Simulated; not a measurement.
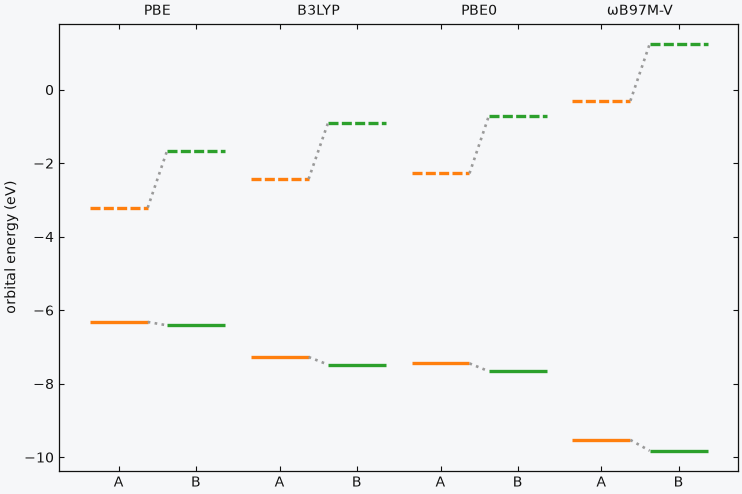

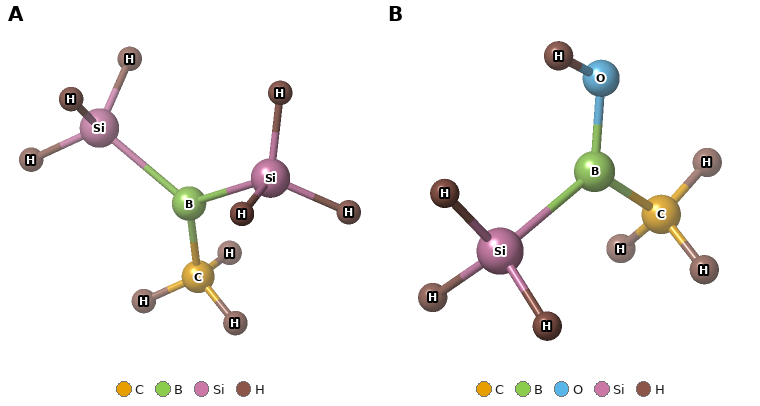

One change: A, CH₉BSi₂ (SMILES CB([SiH3])[SiH3]), becomes B, CH₇BOSi (SMILES CB(O)[SiH3]). SiH₃ on B is replaced by OH. HOMO (solid) and LUMO (dashed) computed in def2-TZVPP at PBE0-D4/def2-TZVP geometries, both minima by their frequencies, gas phase. Empty levels above zero depend strongly on the basis.

**What does the change do to HOMO and LUMO?**

PBE: the HOMO falls by 0.09 eV, the LUMO rises by 1.54 eV, and the separation goes from 3.11 to 4.75 eV. B3LYP: the HOMO falls by 0.21 eV, the LUMO rises by 1.52 eV, and the separation goes from 4.84 to 6.57 eV. PBE0: the HOMO falls by 0.21 eV, the LUMO rises by 1.56 eV, and the separation goes from 5.17 to 6.95 eV. ωB97M-V: the HOMO falls by 0.29 eV, the LUMO rises by 1.55 eV, and the separation goes from 9.23 to 11.07 eV.

**Do the functionals agree on the effect?**

They agree on the direction for both levels; the HOMO shift lies between −0.29 and −0.09 eV and the LUMO shift between 1.52 and 1.56 eV, while the separations themselves differ by up to 6.3 eV between functionals.
